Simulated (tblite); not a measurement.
Geometry relaxation, with input and output: C$_{8}$H$_{13}$F

System: C$_{8}$H$_{13}$F.
Method: GFN2-xTB geometry optimisation, gas phase (tblite 0.8.0).

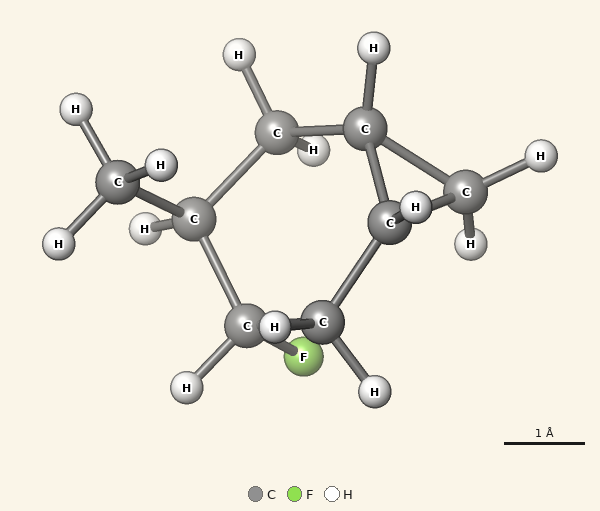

Figure 1. The structure as given in the input (ball-and-stick view, seen at a tilt). Bond lengths as drawn: C–C 1.50 to 1.54 Å, C–F 1.37 Å and C–H 1.08 to 1.10 Å.

**The input**
```
{"job": {"xc": "GFN2-xTB", "basis": "xTB", "kind": "relax"}, "charge": 0, "multiplicity": 1}
C      2.043100    -0.061200     0.994200
C      1.246500    -0.200000    -0.321200
C      0.270800    -1.379200    -0.243700
C     -0.959500    -1.058700     0.561500
C     -2.186000    -0.522700    -0.118500
C     -1.400400     0.360000     0.798600
C     -0.570100     1.505700     0.278900
C      0.533600     1.094100    -0.692400
F     -0.027100     0.912500    -1.929900
H      2.609000    -0.967000     1.202800
H      2.736600     0.775300     0.928900
H      1.376700     0.113600     1.856500
H      1.969000    -0.435000    -1.094600
H      0.763700    -2.263500     0.160100
H     -0.049100    -1.637900    -1.263200
H     -1.115600    -1.781000     1.381800
H     -2.140000    -0.320600    -1.188700
H     -3.155600    -0.878300     0.209900
H     -1.862600     0.609700     1.755600
H     -1.228100     2.237100    -0.185200
H     -0.109500     2.003600     1.148500
H      1.244300     1.912800    -0.800700
```

The first line tells a small driver script what to run in tblite; the rest is the geometry in Å.

Run as:
```bash
OMP_NUM_THREADS=1 python <driver script> task.json out
```

**What the program printed**
```
step      E/eV     max force
  0    -775.24335    1.105
  1    -775.28842    0.260
  2    -775.29626    0.196
  3    -775.30184    0.181
  4    -775.30678    0.208
  5    -775.31172    0.140
  6    -775.31367    0.064
  7    -775.31441    0.054
  8    -775.31487    0.045
  9    -775.31532    0.040
 10    -775.31571    0.042
 11    -775.31611    0.053
 12    -775.31654    0.064
 13    -775.31702    0.057
 14    -775.31749    0.059
 15    -775.31793    0.057
 16    -775.31835    0.045
 17    -775.31877    0.051
 18    -775.31916    0.042
 19    -775.31951    0.041
 20    -775.31980    0.035
 21    -775.31980    0.035
 22    -775.31994    0.028
 23    -775.32024    0.024
 24    -775.32033    0.027
 25    -775.32053    0.027
 26    -775.32065    0.026
 27    -775.32081    0.026
 28    -775.32095    0.033
 29    -775.32109    0.031
 30    -775.32122    0.022
 31    -775.32136    0.027
 32    -775.32148    0.023
 33    -775.32159    0.028
 34    -775.32172    0.022
 35    -775.32190    0.033
 36    -775.32209    0.035
 37    -775.32225    0.027
 38    -775.32236    0.026
 39    -775.32245    0.025
 40    -775.32256    0.022
 41    -775.32269    0.032
 42    -775.32281    0.034
 43    -775.32291    0.022
 44    -775.32298    0.018
 45    -775.32305    0.014
 46    -775.32311    0.017
 47    -775.32317    0.019
 48    -775.32324    0.021
 49    -775.32332    0.021
 50    -775.32337    0.013
 51    -775.32340    0.010
 52    -775.32342    0.010
 53    -775.32344    0.012
 54    -775.32346    0.011
 55    -775.32347    0.007
 56    -775.32347    0.007
 57    -775.32348    0.007
 58    -775.32349    0.008
 59    -775.32349    0.009
 60    -775.32350    0.007
 61    -775.32351    0.008
 62    -775.32352    0.007
 63    -775.32353    0.007
 64    -775.32354    0.007
 65    -775.32355    0.006
 66    -775.32356    0.006
 67    -775.32357    0.006
 68    -775.32358    0.006
 69    -775.32359    0.005
 70    -775.32359    0.005
 71    -775.32359    0.004
```

**Trajectory as extended XYZ (Å, eV, eV/Å), 12 frames, from step=0 to step=71**
```
22
Properties=species:S:1:pos:R:3:forces:R:3 step=0 energy=-775.24335
C     2.0431   -0.0612    0.9942   -0.5130   0.2180   0.2210
C     1.2465   -0.2000   -0.3212    0.4680  -0.3660   0.9320
C     0.2708   -1.3792   -0.2437   -0.2000   0.1300  -0.5460
C    -0.9595   -1.0587    0.5615   -0.3700  -0.4870   0.7860
C    -2.1860   -0.5227   -0.1185   -0.1430  -0.0120  -0.3090
C    -1.4004    0.3600    0.7986   -0.0270  -0.1500   0.2680
C    -0.5701    1.5057    0.2789    0.1980   0.1620   0.5820
C     0.5336    1.0941   -0.6924   -0.2860  -0.1710   0.3280
F    -0.0271    0.9125   -1.9299   -0.1550   0.0420  -0.6250
H     2.6090   -0.9670    1.2028   -0.0350   0.0370  -0.1360
H     2.7366    0.7753    0.9289   -0.0050  -0.0320   0.0000
H     1.3767    0.1136    1.8565    0.2160  -0.0710  -0.4550
H     1.9690   -0.4350   -1.0946    0.1990   0.0780  -0.3720
H     0.7637   -2.2635    0.1601    0.1160   0.1150   0.0620
H    -0.0491   -1.6379   -1.2632    0.1320   0.0760   0.0760
H    -1.1156   -1.7810    1.3818   -0.0940   0.4790  -0.3610
H    -2.1400   -0.3206   -1.1887    0.0620  -0.0930   0.3370
H    -3.1556   -0.8783    0.2099    0.0990   0.0790  -0.0350
H    -1.8626    0.6097    1.7556    0.0870  -0.2200  -0.1450
H    -1.2281    2.2371   -0.1852    0.0220   0.1200  -0.2560
H    -0.1095    2.0036    1.1485    0.0170  -0.1120  -0.2890
H     1.2443    1.9128   -0.8007    0.2120   0.1770  -0.0630
22
Properties=species:S:1:pos:R:3:forces:R:3 step=6 energy=-775.31367
C     2.0336   -0.0539    0.9998   -0.0470   0.0100  -0.0360
C     1.2569   -0.2093   -0.3060   -0.0200   0.0410  -0.0080
C     0.2605   -1.3743   -0.2508    0.0350   0.0030  -0.0060
C    -0.9740   -1.0732    0.5750    0.0200   0.0110   0.0550
C    -2.1899   -0.5250   -0.1114   -0.0170   0.0160  -0.0230
C    -1.3989    0.3489    0.8136   -0.0080   0.0270   0.0050
C    -0.5675    1.5010    0.2938    0.0440  -0.0070  -0.0190
C     0.5272    1.0813   -0.6868   -0.0030   0.0400  -0.0160
F    -0.0227    0.9182   -1.9513   -0.0100  -0.0260   0.0120
H     2.6040   -0.9599    1.1912   -0.0080   0.0030   0.0190
H     2.7328    0.7772    0.9325   -0.0300   0.0240   0.0160
H     1.3648    0.1149    1.8397   -0.0090  -0.0090  -0.0310
H     1.9762   -0.4155   -1.1081   -0.0200  -0.0150   0.0150
H     0.7709   -2.2442    0.1617    0.0130  -0.0620   0.0000
H    -0.0358   -1.6200   -1.2739   -0.0120   0.0140   0.0230
H    -1.1489   -1.7642    1.3904    0.0100  -0.0250  -0.0070
H    -2.1209   -0.3314   -1.1696    0.0230   0.0090  -0.0340
H    -3.1629   -0.8662    0.2075   -0.0310   0.0240   0.0030
H    -1.8662    0.5721    1.7660    0.0340  -0.0300   0.0440
H    -1.2074    2.2344   -0.2079    0.0120  -0.0400   0.0190
H    -0.0881    2.0052    1.1377   -0.0080  -0.0350  -0.0530
H     1.2459    1.9031   -0.8040    0.0320   0.0270   0.0200
22
Properties=species:S:1:pos:R:3:forces:R:3 step=12 energy=-775.31654
C     2.0275   -0.0495    0.9977   -0.0270   0.0040   0.0010
C     1.2559   -0.2081   -0.3077   -0.0120   0.0100  -0.0210
C     0.2614   -1.3750   -0.2470    0.0120   0.0010  -0.0440
C    -0.9734   -1.0743    0.5790    0.0120  -0.0250   0.0020
C    -2.1884   -0.5224   -0.1107    0.0070   0.0040   0.0030
C    -1.3960    0.3473    0.8171    0.0320   0.0050   0.0030
C    -0.5644    1.4967    0.2916    0.0290   0.0170   0.0010
C     0.5295    1.0830   -0.6911   -0.0180  -0.0120   0.0030
F    -0.0235    0.9155   -1.9536    0.0280   0.0180   0.0110
H     2.5981   -0.9537    1.1928    0.0250  -0.0060   0.0170
H     2.7210    0.7861    0.9376   -0.0060   0.0250   0.0070
H     1.3527    0.1134    1.8322   -0.0340   0.0060   0.0190
H     1.9735   -0.4177   -1.1094    0.0080  -0.0210   0.0020
H     0.7726   -2.2503    0.1577   -0.0060   0.0070   0.0030
H    -0.0394   -1.6148   -1.2689   -0.0140  -0.0150  -0.0210
H    -1.1493   -1.7693    1.3905    0.0010  -0.0120   0.0090
H    -2.1117   -0.3303   -1.1698    0.0080   0.0170   0.0110
H    -3.1665   -0.8540    0.2041   -0.0010  -0.0010  -0.0020
H    -1.8534    0.5619    1.7769    0.0120   0.0190  -0.0040
H    -1.2066    2.2273   -0.2085   -0.0100  -0.0040   0.0110
H    -0.0807    2.0005    1.1306   -0.0020   0.0090   0.0090
H     1.2508    1.9071   -0.8020   -0.0410  -0.0450  -0.0190
22
Properties=species:S:1:pos:R:3:forces:R:3 step=19 energy=-775.31951
C     2.0088   -0.0434    1.0003   -0.0030   0.0000   0.0080
C     1.2526   -0.2133   -0.3137    0.0050  -0.0080  -0.0070
C     0.2597   -1.3818   -0.2569   -0.0010   0.0050   0.0130
C    -0.9678   -1.0811    0.5808   -0.0190  -0.0140  -0.0340
C    -2.1802   -0.5161   -0.1041   -0.0010   0.0000   0.0040
C    -1.3793    0.3425    0.8264   -0.0010   0.0010   0.0040
C    -0.5555    1.4929    0.2929    0.0020   0.0110  -0.0110
C     0.5289    1.0784   -0.6988    0.0150  -0.0060  -0.0060
F    -0.0222    0.9179   -1.9623   -0.0230  -0.0070   0.0210
H     2.5964   -0.9348    1.2057   -0.0050  -0.0120   0.0020
H     2.6882    0.8049    0.9496   -0.0120   0.0190  -0.0120
H     1.3211    0.1109    1.8261   -0.0220  -0.0160   0.0160
H     1.9762   -0.4291   -1.1077    0.0210   0.0120  -0.0040
H     0.7737   -2.2557    0.1474   -0.0050  -0.0020  -0.0280
H    -0.0499   -1.6196   -1.2783    0.0240  -0.0010   0.0300
H    -1.1445   -1.7807    1.3893    0.0050   0.0150  -0.0150
H    -2.0948   -0.3156   -1.1616   -0.0140   0.0080   0.0180
H    -3.1646   -0.8383    0.2012    0.0210  -0.0130   0.0160
H    -1.8280    0.5612    1.7887   -0.0140  -0.0060   0.0120
H    -1.2096    2.2165   -0.2004   -0.0050   0.0220  -0.0180
H    -0.0693    2.0038    1.1260    0.0170  -0.0010  -0.0020
H     1.2498    1.9001   -0.8113    0.0160  -0.0050  -0.0080
22
Properties=species:S:1:pos:R:3:forces:R:3 step=25 energy=-775.32053
C     2.0057   -0.0427    1.0029   -0.0100  -0.0050  -0.0080
C     1.2544   -0.2140   -0.3138   -0.0130  -0.0040  -0.0040
C     0.2614   -1.3816   -0.2573   -0.0020  -0.0120  -0.0110
C    -0.9673   -1.0811    0.5779    0.0100   0.0130   0.0010
C    -2.1802   -0.5143   -0.1027    0.0020  -0.0040   0.0020
C    -1.3774    0.3431    0.8274   -0.0070   0.0050  -0.0040
C    -0.5545    1.4947    0.2921    0.0100  -0.0070   0.0010
C     0.5297    1.0772   -0.6993    0.0000  -0.0020  -0.0090
F    -0.0272    0.9157   -1.9595   -0.0070  -0.0130  -0.0080
H     2.5945   -0.9338    1.2075    0.0060   0.0130   0.0060
H     2.6799    0.8100    0.9498   -0.0110  -0.0050   0.0230
H     1.3137    0.1061    1.8271    0.0030  -0.0050  -0.0050
H     1.9808   -0.4279   -1.1070   -0.0010   0.0090   0.0180
H     0.7734   -2.2583    0.1422    0.0070  -0.0020   0.0100
H    -0.0467   -1.6204   -1.2774    0.0010   0.0060  -0.0260
H    -1.1436   -1.7802    1.3864    0.0020   0.0020  -0.0040
H    -2.0982   -0.3110   -1.1593   -0.0150   0.0060  -0.0020
H    -3.1619   -0.8408    0.2059    0.0050  -0.0040   0.0110
H    -1.8266    0.5590    1.7905    0.0050   0.0030   0.0040
H    -1.2084    2.2190   -0.2031    0.0200  -0.0060   0.0100
H    -0.0644    2.0039    1.1241   -0.0050   0.0100   0.0010
H     1.2527    1.8967   -0.8153    0.0010   0.0020  -0.0070
22
Properties=species:S:1:pos:R:3:forces:R:3 step=32 energy=-775.32148
C     1.9999   -0.0439    1.0067    0.0050   0.0040   0.0100
C     1.2554   -0.2145   -0.3140    0.0140  -0.0010   0.0100
C     0.2633   -1.3825   -0.2635   -0.0010   0.0070   0.0060
C    -0.9650   -1.0792    0.5717    0.0090   0.0140   0.0160
C    -2.1816   -0.5127   -0.1009   -0.0060   0.0020   0.0040
C    -1.3749    0.3449    0.8265   -0.0050  -0.0010  -0.0040
C    -0.5501    1.4959    0.2916   -0.0140  -0.0060   0.0000
C     0.5294    1.0742   -0.7024    0.0050   0.0040   0.0020
F    -0.0348    0.9054   -1.9585    0.0010  -0.0040  -0.0070
H     2.5970   -0.9301    1.2100   -0.0100   0.0080   0.0010
H     2.6683    0.8138    0.9625   -0.0120   0.0050   0.0080
H     1.3048    0.0966    1.8297   -0.0050  -0.0130  -0.0060
H     1.9882   -0.4237   -1.1016   -0.0010  -0.0100  -0.0040
H     0.7739   -2.2586    0.1399   -0.0020  -0.0020  -0.0150
H    -0.0418   -1.6182   -1.2856   -0.0020  -0.0030   0.0000
H    -1.1407   -1.7772    1.3812    0.0050  -0.0120  -0.0040
H    -2.1143   -0.3055   -1.1576    0.0080  -0.0030   0.0010
H    -3.1572   -0.8470    0.2183   -0.0130   0.0150   0.0020
H    -1.8218    0.5597    1.7914    0.0210  -0.0040  -0.0060
H    -1.1995    2.2233   -0.2039   -0.0140  -0.0040   0.0020
H    -0.0608    2.0063    1.1236    0.0110  -0.0130  -0.0080
H     1.2519    1.8924   -0.8261    0.0060   0.0170  -0.0110
22
Properties=species:S:1:pos:R:3:forces:R:3 step=38 energy=-775.32236
C     1.9930   -0.0434    1.0138   -0.0070   0.0000   0.0010
C     1.2593   -0.2130   -0.3136   -0.0040  -0.0020   0.0020
C     0.2646   -1.3799   -0.2696    0.0000  -0.0050   0.0030
C    -0.9623   -1.0777    0.5684   -0.0060  -0.0180  -0.0060
C    -2.1845   -0.5110   -0.0960    0.0070   0.0070   0.0030
C    -1.3706    0.3460    0.8250    0.0170  -0.0110   0.0160
C    -0.5464    1.4956    0.2873    0.0000  -0.0020   0.0020
C     0.5312    1.0736   -0.7090   -0.0060  -0.0050  -0.0050
F    -0.0376    0.8921   -1.9612    0.0010   0.0060  -0.0130
H     2.5989   -0.9239    1.2152   -0.0040   0.0020  -0.0060
H     2.6508    0.8231    0.9844   -0.0140   0.0020  -0.0050
H     1.2893    0.0795    1.8321   -0.0080  -0.0040  -0.0010
H     1.9959   -0.4259   -1.0968    0.0040   0.0100   0.0040
H     0.7731   -2.2588    0.1299    0.0050  -0.0030  -0.0010
H    -0.0392   -1.6142   -1.2926   -0.0080   0.0210   0.0030
H    -1.1338   -1.7795    1.3755   -0.0010   0.0060   0.0100
H    -2.1251   -0.3033   -1.1532    0.0080  -0.0040   0.0030
H    -3.1590   -0.8421    0.2315    0.0090   0.0060  -0.0050
H    -1.8059    0.5613    1.7946   -0.0090  -0.0040   0.0050
H    -1.1988    2.2245   -0.2019    0.0040  -0.0010  -0.0100
H    -0.0522    2.0012    1.1191    0.0100   0.0070  -0.0060
H     1.2487    1.8954   -0.8435    0.0010  -0.0100   0.0080
22
Properties=species:S:1:pos:R:3:forces:R:3 step=45 energy=-775.32305
C     1.9825   -0.0426    1.0192   -0.0060  -0.0020  -0.0100
C     1.2597   -0.2132   -0.3136   -0.0090   0.0000  -0.0090
C     0.2650   -1.3798   -0.2739   -0.0030  -0.0030  -0.0050
C    -0.9592   -1.0800    0.5692   -0.0030  -0.0040  -0.0090
C    -2.1822   -0.5088   -0.0906    0.0050  -0.0090   0.0010
C    -1.3627    0.3446    0.8284   -0.0010   0.0050   0.0010
C    -0.5425    1.4940    0.2843    0.0100   0.0070  -0.0060
C     0.5309    1.0705   -0.7153    0.0070   0.0050  -0.0020
F    -0.0378    0.8861   -1.9675   -0.0010   0.0000   0.0120
H     2.5980   -0.9171    1.2158    0.0050   0.0020   0.0070
H     2.6286    0.8327    0.9986   -0.0050   0.0050   0.0040
H     1.2720    0.0642    1.8338   -0.0010   0.0010  -0.0010
H     2.0029   -0.4236   -1.0912   -0.0030  -0.0070   0.0020
H     0.7746   -2.2613    0.1185   -0.0050  -0.0070  -0.0100
H    -0.0421   -1.6026   -1.2982   -0.0060  -0.0080   0.0040
H    -1.1294   -1.7813    1.3775    0.0070   0.0080  -0.0040
H    -2.1259   -0.3019   -1.1482    0.0110   0.0010   0.0080
H    -3.1573   -0.8347    0.2395    0.0060  -0.0080  -0.0010
H    -1.7955    0.5591    1.7990   -0.0030   0.0080   0.0110
H    -1.1970    2.2215   -0.2039   -0.0030  -0.0020  -0.0010
H    -0.0406    2.0018    1.1102   -0.0100   0.0070   0.0030
H     1.2476    1.8921   -0.8527    0.0090   0.0000   0.0050
22
Properties=species:S:1:pos:R:3:forces:R:3 step=51 energy=-775.32340
C     1.9755   -0.0426    1.0209    0.0020  -0.0010   0.0010
C     1.2589   -0.2150   -0.3151    0.0010  -0.0010   0.0000
C     0.2637   -1.3810   -0.2784    0.0020  -0.0020   0.0010
C    -0.9563   -1.0803    0.5698    0.0040   0.0050   0.0070
C    -2.1794   -0.5085   -0.0868    0.0010   0.0020   0.0000
C    -1.3581    0.3451    0.8309    0.0000   0.0040  -0.0040
C    -0.5399    1.4949    0.2831    0.0000   0.0020  -0.0020
C     0.5327    1.0699   -0.7171   -0.0010  -0.0020   0.0020
F    -0.0384    0.8853   -1.9678    0.0040   0.0090   0.0000
H     2.5987   -0.9114    1.2180    0.0030  -0.0010   0.0050
H     2.6127    0.8392    1.0062    0.0020   0.0020  -0.0030
H     1.2615    0.0564    1.8335   -0.0050  -0.0060  -0.0040
H     2.0052   -0.4262   -1.0894   -0.0020  -0.0020  -0.0020
H     0.7726   -2.2656    0.1073    0.0000  -0.0030   0.0050
H    -0.0482   -1.6008   -1.3020   -0.0010   0.0060  -0.0020
H    -1.1239   -1.7804    1.3790    0.0040  -0.0050   0.0040
H    -2.1202   -0.3003   -1.1438   -0.0090  -0.0010  -0.0030
H    -3.1540   -0.8357    0.2430   -0.0010   0.0000  -0.0030
H    -1.7895    0.5609    1.8024    0.0080  -0.0020  -0.0020
H    -1.1971    2.2191   -0.2065    0.0010  -0.0010  -0.0030
H    -0.0391    2.0071    1.1068   -0.0080   0.0010   0.0030
H     1.2522    1.8893   -0.8549   -0.0060  -0.0030   0.0010
22
Properties=species:S:1:pos:R:3:forces:R:3 step=58 energy=-775.32349
C     1.9744   -0.0431    1.0211    0.0020   0.0000   0.0020
C     1.2593   -0.2160   -0.3156    0.0020   0.0020   0.0010
C     0.2636   -1.3813   -0.2790    0.0010   0.0000  -0.0020
C    -0.9553   -1.0800    0.5704    0.0010   0.0020   0.0020
C    -2.1789   -0.5089   -0.0859   -0.0050   0.0060   0.0030
C    -1.3572    0.3454    0.8308    0.0010  -0.0010   0.0000
C    -0.5396    1.4952    0.2823   -0.0030  -0.0010   0.0000
C     0.5335    1.0696   -0.7170    0.0000   0.0020   0.0010
F    -0.0373    0.8874   -1.9682    0.0030   0.0000  -0.0010
H     2.5999   -0.9101    1.2199    0.0000  -0.0010  -0.0030
H     2.6091    0.8405    1.0074    0.0000   0.0000   0.0010
H     1.2581    0.0530    1.8320    0.0010   0.0000   0.0000
H     2.0053   -0.4273   -1.0899    0.0000   0.0000   0.0000
H     0.7717   -2.2671    0.1056    0.0010   0.0000   0.0000
H    -0.0494   -1.5987   -1.3026   -0.0010  -0.0010  -0.0050
H    -1.1213   -1.7800    1.3802   -0.0010  -0.0010   0.0030
H    -2.1216   -0.3005   -1.1430   -0.0010  -0.0020  -0.0010
H    -3.1534   -0.8358    0.2438   -0.0040  -0.0020   0.0050
H    -1.7862    0.5612    1.8033   -0.0010  -0.0020  -0.0030
H    -1.1968    2.2184   -0.2089    0.0000  -0.0020  -0.0030
H    -0.0412    2.0090    1.1066    0.0000   0.0000  -0.0030
H     1.2530    1.8887   -0.8543    0.0040   0.0020   0.0030
22
Properties=species:S:1:pos:R:3:forces:R:3 step=64 energy=-775.32354
C     1.9743   -0.0440    1.0213   -0.0010   0.0000   0.0010
C     1.2598   -0.2162   -0.3159   -0.0010  -0.0010   0.0020
C     0.2631   -1.3809   -0.2803   -0.0010   0.0010   0.0020
C    -0.9552   -1.0798    0.5704    0.0010  -0.0010  -0.0010
C    -2.1805   -0.5092   -0.0840    0.0030  -0.0060  -0.0010
C    -1.3570    0.3456    0.8304    0.0000  -0.0020   0.0010
C    -0.5401    1.4952    0.2806   -0.0030   0.0010   0.0010
C     0.5354    1.0702   -0.7165   -0.0010  -0.0010   0.0000
F    -0.0331    0.8897   -1.9690    0.0030   0.0020  -0.0040
H     2.6011   -0.9102    1.2196   -0.0020   0.0010  -0.0020
H     2.6073    0.8410    1.0093    0.0000  -0.0030   0.0000
H     1.2564    0.0503    1.8311    0.0040  -0.0010   0.0030
H     2.0057   -0.4276   -1.0905    0.0010   0.0000   0.0030
H     0.7710   -2.2670    0.1041   -0.0010   0.0000  -0.0040
H    -0.0498   -1.5972   -1.3044   -0.0010   0.0000   0.0040
H    -1.1198   -1.7786    1.3818    0.0020   0.0000  -0.0040
H    -2.1244   -0.3026   -1.1416   -0.0040   0.0000   0.0010
H    -3.1545   -0.8363    0.2480    0.0040   0.0010   0.0010
H    -1.7847    0.5606    1.8035    0.0000   0.0050   0.0000
H    -1.1972    2.2163   -0.2136   -0.0030   0.0020  -0.0010
H    -0.0439    2.0109    1.1049    0.0000   0.0030   0.0000
H     1.2557    1.8893   -0.8504    0.0000   0.0000  -0.0020
22
Properties=species:S:1:pos:R:3:forces:R:3 step=71 energy=-775.32359
C     1.9736   -0.0450    1.0222    0.0010  -0.0010   0.0000
C     1.2599   -0.2160   -0.3155    0.0000  -0.0020   0.0010
C     0.2629   -1.3804   -0.2813   -0.0030  -0.0010   0.0000
C    -0.9545   -1.0797    0.5706   -0.0020  -0.0010  -0.0010
C    -2.1812   -0.5102   -0.0822    0.0010  -0.0020   0.0010
C    -1.3566    0.3458    0.8302    0.0000   0.0010  -0.0010
C    -0.5411    1.4955    0.2785    0.0010   0.0010  -0.0020
C     0.5366    1.0709   -0.7165    0.0020  -0.0010  -0.0010
F    -0.0278    0.8923   -1.9712   -0.0020  -0.0010   0.0010
H     2.6014   -0.9108    1.2185    0.0000  -0.0020   0.0010
H     2.6056    0.8406    1.0116    0.0020   0.0000   0.0000
H     1.2563    0.0469    1.8327    0.0000   0.0000   0.0000
H     2.0064   -0.4275   -1.0894    0.0010   0.0010   0.0000
H     0.7704   -2.2677    0.1009    0.0000   0.0020   0.0000
H    -0.0512   -1.5955   -1.3052    0.0000   0.0040  -0.0010
H    -1.1175   -1.7787    1.3820    0.0000   0.0010   0.0000
H    -2.1286   -0.3043   -1.1402    0.0020   0.0000   0.0030
H    -3.1541   -0.8372    0.2529    0.0010  -0.0010  -0.0010
H    -1.7832    0.5623    1.8035    0.0000   0.0000   0.0000
H    -1.1989    2.2146   -0.2177   -0.0020   0.0000  -0.0010
H    -0.0466    2.0139    1.1022    0.0000   0.0010   0.0000
H     1.2579    1.8896   -0.8476   -0.0010   0.0020  -0.0010
```

**Key numbers**

```csv
quantity,value
outcome,converged
total energy,−775.3236 eV
hardware,"1 CPU thread, shared host"
peak memory,0.26 GiB
```

The GFN2-xTB geometry optimisation behind this (22 atoms in its input) took 0.4 s (wall time) on one thread of Arm Neoverse V2. The machine was shared with other jobs, which can slow a run.
